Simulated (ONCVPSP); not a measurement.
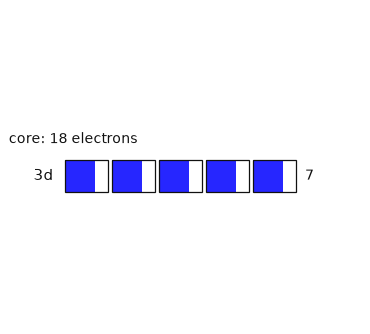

The valence shells of the reference configuration: a box for each of the 2l + 1 orbitals, shaded by the share of the shell that is filled, with the electron count at the right.

## Ni: pseudopotential generation

Nickel (Ni, Z = 28), core [Ar], reference valence 3d7 (an ion of charge +3), valence charge 10. Level asked for: ONCV potential, BLYP, scalar-relativistic, made with ONCVPSP 4.0.1.

## The input
```
# ATOM AND REFERENCE CONFIGURATION
# atsym  z   nc   nv     iexc    psfile
  Ni 28.00    5    1  -106131      upf
#
#   n    l    f
    1    0    2.00
    2    0    2.00
    2    1    6.00
    3    0    2.00
    3    1    6.00
    3    2    7.00
#
# PSEUDOPOTENTIAL AND OPTIMIZATION
# lmax
    2
#
#   l,   rc,      ep,       ncon, nbas, qcut
    0    1.00    0.02    4    7    6.30
    1    1.15    0.46    4    8    7.80
    2    1.10    0.00    4    8   16.10
#
# LOCAL POTENTIAL
# lloc, lpopt,  rc(5),   dvloc0
    4    5    0.90    6.00
#
# VANDERBILT-KLEINMAN-BYLANDER PROJECTORs
# l, nproj, debl
    0    2    2.00
    1    2    0.40
    2    1    3.50
#
# MODEL CORE CHARGE
# icmod, fcfact, rcfact
    0    0.00    0.00
#
# LOG DERIVATIVE ANALYSIS
# epsh1, epsh2, depsh
   -3.00    5.00    0.02
#
# OUTPUT GRID
# rlmax, drl
    6.00    0.01
#
# TEST CONFIGURATIONS
# ncnf
    4
# nvcnf
#   n    l    f
    2
    3    2    8.00
    4    0    2.00
#
    2
    3    2    8.00
    4    0    1.00
#
    1
    3    2    8.00
#
    2
    3    2    8.00
    4    1    2.00
#
```

Command:
```bash
oncvpsp.x < Ni.dat > Ni.out
```

## Log (extracts)
```
ONCVPSP  (Optimized Norm-Conservinng Vanderbilt PSeudopotential)
scalar-relativistic version 4.0.1

#   n    l    f        energy (Ha)
    1    0    2.00    -3.0337024E+02
    2    0    2.00    -3.7574690E+01
    2    1    6.00    -3.2542555E+01
    3    0    2.00    -5.5258681E+00
    3    1    6.00    -4.0637199E+00
    3    2    7.00    -1.7290714E+00

Reference configufation results
  iterations    22
  all-electron total energy (Ha)   -1.51852161D+03

Begin loop to  construct optimized pseudo wave functions
and semi-local pseudopoentials for all angular momenta

   Wellstate for l =  0  n =  6
     eigenvalue =   0.0200
     asymptotic potential =   0.5200
     half-point radius =  5.7350

   Wellstate for l =  0  n =  6
     eigenvalue =   2.0200
     asymptotic potential =   2.5200
     half-point radius =  2.3953

Calculating optimized projector #   1

 for l=   0

    Fraction of norm inside rc  0.011663
    Optimizing pswf for qcut=   6.31 a_B^-1,  ecut=  19.92 Ha
    Residual kinetic energy error=  6.99D-02 Ha
 ERROR pspot:  first pseudo wave function has node,          program will stop
 ERROR pspot: try changing psp parameters for this l
```

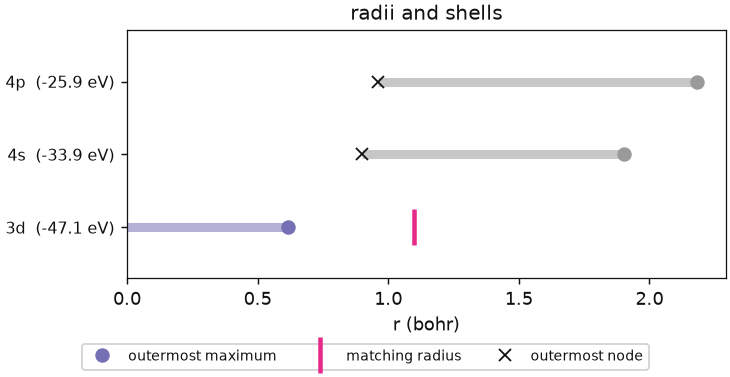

Outer shells of the all-electron reference atom: each bar runs from the outermost node (or the nucleus) to the outermost maximum of u(r); the tick is the radius chosen for the pseudo-wave. Shells without a tick have no pseudo-wave of their own. Levels, nodes and maxima are from ld1.x, scalar-relativistic.

- Radii against the shells: 3d: 1.10 bohr, outside the maximum.

## Outcome

| quantity | value |
| --- | --- |
| outcome | ended with an error |
| hardware | 1 CPU thread, shared host |

## What went wrong

The generator stopped with the message “ERROR pspot: first pseudo wave function has node, program will stop”. In words: the optimised pseudo-wave of the first projector has a node, so the radial equation cannot be inverted for a potential. It was at work on the s channel when it stopped.

The ONCVPSP run behind this lasted 0.44 s of wall time on one thread (processor not recorded).
